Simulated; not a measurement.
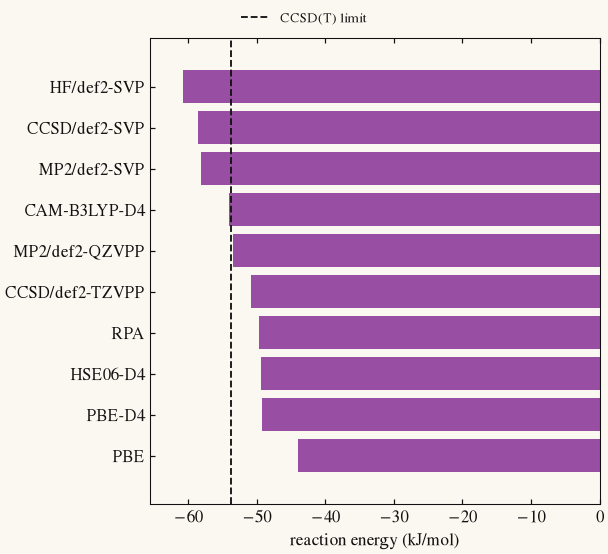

Electronic reaction energy of SnSiNH₅O ([NH2][Sn][O][SiH3]) [singlet] + SiH₄O (O[SiH3]) → SnSi₂H₆O₂ ([SiH3][O][Sn][O][SiH3]) [singlet] + NH₃ (N) (SMILES in brackets) at several levels (functionals in def2-TZVPP unless a basis is named), isolated molecules at PBE0-D4 triple-zeta geometries, minima by their frequencies, no zero-point or thermal terms. The line is frozen-core CCSD(T) at the basis limit (MP2 extrapolated from triple and quadruple zeta, plus CCSD(T) less MP2 in a smaller set). RPA holds a correlation term that converges slowly with the basis, so part of the distance to the limit is basis error. No dispersion term is added to PBE. The distance of HF/def2-SVP, CCSD/def2-SVP, MP2/def2-SVP, MP2/def2-QZVPP and CCSD/def2-TZVPP to the limit includes basis error. Core potentials past Kr.

**Which level comes closest to the line (CCSD(T) limit), and which misses most?**

Closest MP2/def2-QZVPP (−53.5 kJ/mol) and CAM-B3LYP-D4 (−54.1 kJ/mol), against −53.8 kJ/mol; farthest PBE (−44.1 kJ/mol).

**What range do the values span, the line included?**

From −60.8 kJ/mol (HF/def2-SVP) to −44.1 kJ/mol (PBE).

Known limits of this run: outer-core shells are correlated without core-valence functions, which makes the correlated values less sure; spin-orbit coupling is left out, and with Sn it can shift these values; one conformer of each flexible molecule.
